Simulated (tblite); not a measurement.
**CH$_{9}$NSn$_{2}$: geometry relaxation**

CH$_{9}$NSn$_{2}$ ((H3Sn)2NMe), computed with GFN2-xTB geometry optimisation, gas phase (tblite 0.8.0).

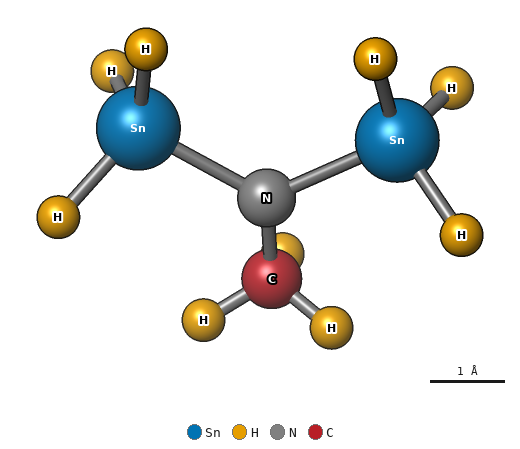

**Figure 1.** The input geometry (ball-and-stick view, seen at a tilt). Sticks mark near contacts. Bond lengths as drawn: C–H 1.09 Å, C–N 1.46 Å, H–Sn 1.64 to 1.67 Å and N–Sn 2.00 to 2.02 Å.

## The input
```
{"job": {"xc": "GFN2-xTB", "basis": "xTB", "kind": "relax"}, "charge": 0, "multiplicity": 1}
Sn    -0.130300    -0.751900     1.789000
H     -0.897400    -2.219300     1.738500
H     -1.047900     0.324900     2.674900
H      1.407100    -0.814800     2.363900
N     -0.010200    -0.217600    -0.133900
C     -1.262900    -0.238700    -0.875100
Sn     1.416100     0.964900    -0.930200
H      0.974200     2.573200    -0.901500
H      1.552600     0.436300    -2.491400
H      2.784100     0.714300    -0.034500
H     -1.066700    -0.297400    -1.946500
H     -1.878200     0.643400    -0.686000
H     -1.844900    -1.116600    -0.584800
```

The first line tells a small driver script what to run in tblite; the rest is the geometry in Å.

Hardware: 1 CPU thread, shared host.

Launch command:
```bash
OMP_NUM_THREADS=1 python <driver script> task.json out
```

## What the program printed
```
step      E/eV     max force
  0    -374.95767    0.319
  1    -374.96019    0.124
  2    -374.96097    0.046
  3    -374.96113    0.027
  4    -374.96123    0.022
  5    -374.96130    0.018
  6    -374.96134    0.019
  7    -374.96137    0.018
  8    -374.96140    0.014
  9    -374.96143    0.014
 10    -374.96145    0.016
 11    -374.96147    0.014
 12    -374.96148    0.010
 13    -374.96149    0.008
 14    -374.96150    0.007
 15    -374.96150    0.009
 16    -374.96151    0.009
 17    -374.96151    0.006
 18    -374.96151    0.005
 19    -374.96152    0.005
 20    -374.96152    0.008
 21    -374.96153    0.008
 22    -374.96153    0.005
 23    -374.96154    0.004
 24    -374.96154    0.005
 25    -374.96154    0.005
 26    -374.96154    0.006
 27    -374.96155    0.005
 28    -374.96155    0.004
 29    -374.96155    0.004
 30    -374.96155    0.005
 31    -374.96155    0.004
 32    -374.96156    0.003
 33    -374.96156    0.002
```

## Trajectory as extended XYZ (Å, eV, eV/Å), 12 frames, from step=0 to step=33
```
13
Properties=species:S:1:pos:R:3:forces:R:3 step=0 energy=-374.95767
Sn   -0.1303   -0.7519    1.7890   -0.1770   0.0040   0.0170
H    -0.8974   -2.2193    1.7385    0.0260   0.0100   0.0170
H    -1.0479    0.3249    2.6749    0.0070  -0.0110  -0.0050
H     1.4071   -0.8148    2.3639    0.1160  -0.0240   0.0380
N    -0.0102   -0.2176   -0.1339   -0.0870   0.1120  -0.2860
C    -1.2629   -0.2387   -0.8751    0.1530  -0.0840   0.2170
Sn    1.4161    0.9649   -0.9302   -0.0670  -0.0690   0.1010
H     0.9742    2.5732   -0.9015   -0.0040  -0.0040  -0.0120
H     1.5526    0.4363   -2.4914   -0.0010   0.0020  -0.0240
H     2.7841    0.7143   -0.0345    0.0120   0.0050  -0.0090
H    -1.0667   -0.2974   -1.9465   -0.0060  -0.0180   0.0320
H    -1.8782    0.6434   -0.6860   -0.0010   0.0540  -0.0120
H    -1.8449   -1.1166   -0.5848    0.0300   0.0220  -0.0740
13
Properties=species:S:1:pos:R:3:forces:R:3 step=3 energy=-374.96113
Sn   -0.1362   -0.7510    1.7884    0.0100   0.0170  -0.0180
H    -0.8965   -2.2196    1.7394    0.0040  -0.0150   0.0100
H    -1.0483    0.3250    2.6751   -0.0190   0.0140   0.0110
H     1.4114   -0.8161    2.3654    0.0060  -0.0170   0.0030
N    -0.0110   -0.2140   -0.1418    0.0110  -0.0030   0.0140
C    -1.2601   -0.2395   -0.8707   -0.0200   0.0140  -0.0100
Sn    1.4138    0.9625   -0.9268    0.0090   0.0020  -0.0020
H     0.9740    2.5727   -0.9021   -0.0030  -0.0130  -0.0080
H     1.5525    0.4367   -2.4919   -0.0050   0.0120   0.0090
H     2.7845    0.7144   -0.0349    0.0000  -0.0020  -0.0020
H    -1.0675   -0.2984   -1.9435   -0.0110  -0.0100   0.0120
H    -1.8775    0.6448   -0.6866    0.0060   0.0140  -0.0020
H    -1.8437   -1.1169   -0.5876    0.0130  -0.0130  -0.0180
13
Properties=species:S:1:pos:R:3:forces:R:3 step=6 energy=-374.96134
Sn   -0.1361   -0.7495    1.7872    0.0020  -0.0030   0.0190
H    -0.8957   -2.2209    1.7407    0.0110   0.0050   0.0080
H    -1.0503    0.3264    2.6762   -0.0060   0.0020  -0.0010
H     1.4125   -0.8182    2.3658   -0.0070  -0.0110  -0.0030
N    -0.0106   -0.2137   -0.1421   -0.0080   0.0000  -0.0040
C    -1.2609   -0.2385   -0.8706    0.0090  -0.0040   0.0020
Sn    1.4144    0.9624   -0.9265    0.0050   0.0020  -0.0020
H     0.9736    2.5713   -0.9031   -0.0040  -0.0030  -0.0050
H     1.5519    0.4381   -2.4911   -0.0020   0.0060  -0.0010
H     2.7847    0.7141   -0.0351    0.0030  -0.0030   0.0010
H    -1.0687   -0.2995   -1.9424   -0.0010   0.0040  -0.0160
H    -1.8769    0.6466   -0.6868   -0.0020   0.0020   0.0020
H    -1.8423   -1.1181   -0.5898    0.0000   0.0020   0.0010
13
Properties=species:S:1:pos:R:3:forces:R:3 step=9 energy=-374.96143
Sn   -0.1359   -0.7489    1.7888   -0.0120   0.0050  -0.0040
H    -0.8938   -2.2209    1.7425    0.0060   0.0020   0.0080
H    -1.0521    0.3274    2.6765    0.0010  -0.0030  -0.0030
H     1.4121   -0.8207    2.3658    0.0030  -0.0060   0.0030
N    -0.0109   -0.2136   -0.1421    0.0090   0.0000   0.0040
C    -1.2607   -0.2382   -0.8710   -0.0030   0.0020  -0.0090
Sn    1.4152    0.9624   -0.9266   -0.0080  -0.0070   0.0070
H     0.9728    2.5702   -0.9044   -0.0030   0.0040  -0.0030
H     1.5514    0.4396   -2.4910    0.0000   0.0010  -0.0080
H     2.7853    0.7136   -0.0351    0.0040  -0.0010   0.0000
H    -1.0693   -0.2993   -1.9437    0.0030   0.0090   0.0060
H    -1.8768    0.6473   -0.6866    0.0030  -0.0130  -0.0030
H    -1.8416   -1.1184   -0.5907   -0.0030   0.0070   0.0020
13
Properties=species:S:1:pos:R:3:forces:R:3 step=12 energy=-374.96148
Sn   -0.1368   -0.7481    1.7895    0.0050   0.0020  -0.0080
H    -0.8917   -2.2207    1.7447   -0.0020  -0.0040   0.0050
H    -1.0533    0.3277    2.6764   -0.0010   0.0010   0.0000
H     1.4118   -0.8233    2.3659   -0.0040   0.0000   0.0010
N    -0.0107   -0.2138   -0.1419   -0.0020  -0.0050   0.0000
C    -1.2603   -0.2381   -0.8717    0.0020  -0.0010   0.0050
Sn    1.4151    0.9618   -0.9260    0.0010   0.0010  -0.0030
H     0.9719    2.5699   -0.9055   -0.0010   0.0010   0.0000
H     1.5511    0.4409   -2.4918    0.0000   0.0000  -0.0010
H     2.7860    0.7131   -0.0352   -0.0010   0.0000  -0.0020
H    -1.0693   -0.2980   -1.9444    0.0070   0.0040   0.0040
H    -1.8765    0.6467   -0.6868   -0.0020   0.0020  -0.0010
H    -1.8415   -1.1178   -0.5911   -0.0020  -0.0010  -0.0020
13
Properties=species:S:1:pos:R:3:forces:R:3 step=15 energy=-374.96150
Sn   -0.1368   -0.7477    1.7890   -0.0020  -0.0060   0.0070
H    -0.8912   -2.2211    1.7462    0.0000   0.0010   0.0030
H    -1.0537    0.3279    2.6763    0.0010   0.0000  -0.0020
H     1.4112   -0.8241    2.3662   -0.0010   0.0020   0.0010
N    -0.0107   -0.2145   -0.1419    0.0020   0.0010  -0.0050
C    -1.2602   -0.2381   -0.8715   -0.0020   0.0010  -0.0010
Sn    1.4151    0.9617   -0.9262    0.0010   0.0020  -0.0030
H     0.9714    2.5699   -0.9059   -0.0010  -0.0010   0.0010
H     1.5510    0.4414   -2.4923    0.0000   0.0000   0.0000
H     2.7862    0.7129   -0.0354   -0.0010   0.0000  -0.0020
H    -1.0683   -0.2970   -1.9440    0.0030   0.0000   0.0000
H    -1.8766    0.6466   -0.6869    0.0000   0.0030   0.0030
H    -1.8418   -1.1177   -0.5915   -0.0010  -0.0020  -0.0030
13
Properties=species:S:1:pos:R:3:forces:R:3 step=18 energy=-374.96151
Sn   -0.1369   -0.7480    1.7893   -0.0010   0.0000  -0.0010
H    -0.8909   -2.2214    1.7478   -0.0020  -0.0020   0.0020
H    -1.0539    0.3281    2.6759    0.0010   0.0000  -0.0020
H     1.4107   -0.8246    2.3666    0.0020   0.0020   0.0030
N    -0.0104   -0.2149   -0.1422    0.0000   0.0000   0.0040
C    -1.2602   -0.2379   -0.8714    0.0020   0.0010  -0.0020
Sn    1.4151    0.9619   -0.9266   -0.0030  -0.0020   0.0020
H     0.9709    2.5698   -0.9060   -0.0010   0.0000   0.0010
H     1.5509    0.4418   -2.4927    0.0000  -0.0010  -0.0010
H     2.7862    0.7128   -0.0359    0.0000   0.0010  -0.0020
H    -1.0673   -0.2962   -1.9437   -0.0030   0.0000  -0.0020
H    -1.8766    0.6470   -0.6865    0.0030  -0.0010   0.0030
H    -1.8420   -1.1178   -0.5923    0.0020   0.0020  -0.0040
13
Properties=species:S:1:pos:R:3:forces:R:3 step=21 energy=-374.96153
Sn   -0.1373   -0.7487    1.7898    0.0070   0.0020  -0.0040
H    -0.8912   -2.2221    1.7501   -0.0030  -0.0030   0.0000
H    -1.0537    0.3282    2.6749   -0.0020   0.0020   0.0010
H     1.4105   -0.8246    2.3676   -0.0020   0.0010   0.0010
N    -0.0101   -0.2155   -0.1419   -0.0040  -0.0020   0.0010
C    -1.2598   -0.2375   -0.8717    0.0040  -0.0030   0.0030
Sn    1.4147    0.9618   -0.9269   -0.0010  -0.0020   0.0010
H     0.9701    2.5696   -0.9058   -0.0010  -0.0010   0.0010
H     1.5508    0.4420   -2.4933   -0.0020   0.0000   0.0020
H     2.7860    0.7129   -0.0370    0.0020   0.0010   0.0000
H    -1.0666   -0.2952   -1.9440   -0.0030   0.0040  -0.0030
H    -1.8759    0.6472   -0.6856    0.0020  -0.0010  -0.0010
H    -1.8419   -1.1176   -0.5940    0.0010   0.0000   0.0000
13
Properties=species:S:1:pos:R:3:forces:R:3 step=24 energy=-374.96154
Sn   -0.1370   -0.7490    1.7897   -0.0020  -0.0010   0.0020
H    -0.8915   -2.2226    1.7513    0.0000   0.0020  -0.0010
H    -1.0538    0.3285    2.6745    0.0000   0.0000  -0.0010
H     1.4104   -0.8244    2.3683    0.0010   0.0010   0.0000
N    -0.0101   -0.2160   -0.1417    0.0030  -0.0020  -0.0030
C    -1.2594   -0.2375   -0.8718   -0.0020   0.0000  -0.0020
Sn    1.4144    0.9615   -0.9270    0.0020   0.0000   0.0010
H     0.9696    2.5695   -0.9057   -0.0010  -0.0020   0.0010
H     1.5505    0.4421   -2.4935   -0.0020   0.0000   0.0020
H     2.7862    0.7130   -0.0376    0.0020   0.0010   0.0000
H    -1.0665   -0.2942   -1.9443   -0.0010   0.0030   0.0010
H    -1.8754    0.6472   -0.6851    0.0000   0.0000   0.0000
H    -1.8417   -1.1176   -0.5949    0.0000  -0.0020   0.0010
13
Properties=species:S:1:pos:R:3:forces:R:3 step=27 energy=-374.96155
Sn   -0.1369   -0.7493    1.7898   -0.0040   0.0020  -0.0010
H    -0.8920   -2.2228    1.7522    0.0010   0.0020  -0.0010
H    -1.0540    0.3289    2.6739    0.0010  -0.0010  -0.0020
H     1.4104   -0.8241    2.3689    0.0010   0.0000   0.0000
N    -0.0097   -0.2169   -0.1422    0.0010  -0.0030   0.0010
C    -1.2592   -0.2376   -0.8719   -0.0010   0.0020  -0.0010
Sn    1.4145    0.9613   -0.9269    0.0020   0.0000   0.0010
H     0.9688    2.5689   -0.9054   -0.0010  -0.0010   0.0010
H     1.5498    0.4421   -2.4933   -0.0010  -0.0010  -0.0010
H     2.7868    0.7133   -0.0381    0.0010   0.0000   0.0000
H    -1.0667   -0.2926   -1.9446    0.0010  -0.0020   0.0000
H    -1.8748    0.6472   -0.6848   -0.0020   0.0000   0.0040
H    -1.8415   -1.1179   -0.5955    0.0010   0.0010  -0.0020
13
Properties=species:S:1:pos:R:3:forces:R:3 step=30 energy=-374.96155
Sn   -0.1372   -0.7493    1.7898    0.0050   0.0010  -0.0010
H    -0.8922   -2.2226    1.7528    0.0000   0.0000  -0.0010
H    -1.0539    0.3291    2.6731   -0.0020   0.0020   0.0000
H     1.4103   -0.8237    2.3695   -0.0040   0.0000  -0.0020
N    -0.0093   -0.2180   -0.1425   -0.0020   0.0010   0.0000
C    -1.2591   -0.2375   -0.8721    0.0020  -0.0010   0.0020
Sn    1.4147    0.9611   -0.9267   -0.0010  -0.0020  -0.0010
H     0.9681    2.5684   -0.9049    0.0000   0.0000   0.0010
H     1.5491    0.4420   -2.4933    0.0000   0.0000   0.0000
H     2.7875    0.7135   -0.0386    0.0010   0.0000   0.0000
H    -1.0667   -0.2916   -1.9448    0.0000  -0.0010   0.0000
H    -1.8747    0.6472   -0.6838    0.0000  -0.0010   0.0030
H    -1.8412   -1.1181   -0.5964    0.0000   0.0010  -0.0020
13
Properties=species:S:1:pos:R:3:forces:R:3 step=33 energy=-374.96156
Sn   -0.1371   -0.7491    1.7896   -0.0010   0.0000   0.0010
H    -0.8923   -2.2223    1.7530    0.0000   0.0000  -0.0010
H    -1.0541    0.3295    2.6725   -0.0010   0.0010   0.0000
H     1.4099   -0.8235    2.3696    0.0000   0.0000  -0.0010
N    -0.0090   -0.2188   -0.1427    0.0010   0.0020   0.0000
C    -1.2588   -0.2374   -0.8721   -0.0010  -0.0010   0.0000
Sn    1.4149    0.9607   -0.9265    0.0000   0.0000  -0.0010
H     0.9675    2.5679   -0.9044    0.0000  -0.0010   0.0010
H     1.5485    0.4419   -2.4932    0.0010   0.0000  -0.0010
H     2.7884    0.7137   -0.0389   -0.0010   0.0000  -0.0010
H    -1.0666   -0.2909   -1.9449    0.0000   0.0020   0.0010
H    -1.8745    0.6470   -0.6826    0.0020  -0.0010   0.0010
H    -1.8410   -1.1182   -0.5972   -0.0010  -0.0020   0.0000
```

## Key numbers

- outcome: converged
- total energy: −374.9616 eV
- peak memory: 0.17 GiB

Time and hardware: the GFN2-xTB geometry optimisation behind this (13 atoms in its input) needed 0.14 s of wall time on one thread of Arm Neoverse V2. The machine was shared with other jobs, which can slow a run.
